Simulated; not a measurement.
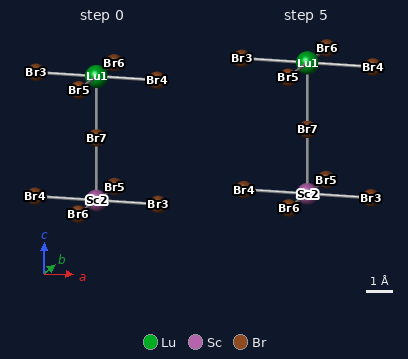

The structure of a crystal of LuScBr$_{6}$ (built on the MgZrF6-225 type type) before (left) and after (right) a relaxation, at one scale.

Style: ball-and-stick. Shown: the atoms within 4.2 Å of the atom that moves most (axes of the conventional cell (4 times the calculation's cell)), slightly off an axis. Lengths and directions refer to the drawn axes.

Method: DFT, PBEsol, plane waves, PAW.

Input
```yaml
crystal:
  lattice:
    - [0.0, 5.02855196, 5.02855196]
    - [5.02855196, 0.0, 5.02855196]
    - [5.02855196, 5.02855196, 0.0]
  atoms:
    - { symbol: Lu, position: [0.5, 0.5, 0.5] }
    - { symbol: Sc, position: [0.0, 0.0, 0.0] }
    - { symbol: Br, position: [0.74762308, 0.25237692, 0.25237692] }
    - { symbol: Br, position: [0.25237692, 0.74762308, 0.74762308] }
    - { symbol: Br, position: [0.25237692, 0.74762308, 0.25237692] }
    - { symbol: Br, position: [0.74762308, 0.25237692, 0.74762308] }
    - { symbol: Br, position: [0.25237692, 0.25237692, 0.74762308] }
    - { symbol: Br, position: [0.74762308, 0.74762308, 0.25237692] }
kpoints:
  mp_grid: { grid: [4, 4, 4] }
hamiltonian:
  xc: pbesol
scf:
  occupations: { method: fermi_dirac, width: 0.03 }
relax:
  f_tol: 0.01
  cell: {}
  max_steps: 120
```

Run as
```bash
dft run input.yaml --threads 4 --pin off --max-ram 4608MiB --backend cpu --events-out ev --progress --plain --runs-dir out
```

> What changed between the two?

After 4 accepted moves (5 points after the start) the energy has fallen by 1.355 eV per cell of the calculation. The largest force component goes from 1.5 to 0.0038 eV/Å. Pressure: 8.98 GPa at the start and 0.01 GPa at the end. The SCF was repeated once at an unchanged geometry on a basis and grid sized afresh for the cell, which shifted the energy by 5.6 meV per cell of the calculation at most. The largest moves relative to the cell, 0.068 Å, are those of Br3, Br4, Br5, Br6, Br7 and Br8. Br7 goes along −c. Sc and Lu stay in place. The drawn cell changes as follows: a = b = c 10.057 → 10.630 Å (+5.7 %); the volume changes by +18.1 %. Among the contacts that change: Lu1–Br3 2.490 → 2.700 Å, Sc2–Br3 2.538 → 2.615 Å. The space group stays Fm-3m (No. 225).

The PBEsol relaxation behind this (8 atoms in its input) took 35 s (wall time) on 4 threads of AMD EPYC (Zen 3), with a peak memory of 0.82 GiB. The host was shared, and the program was a development build.
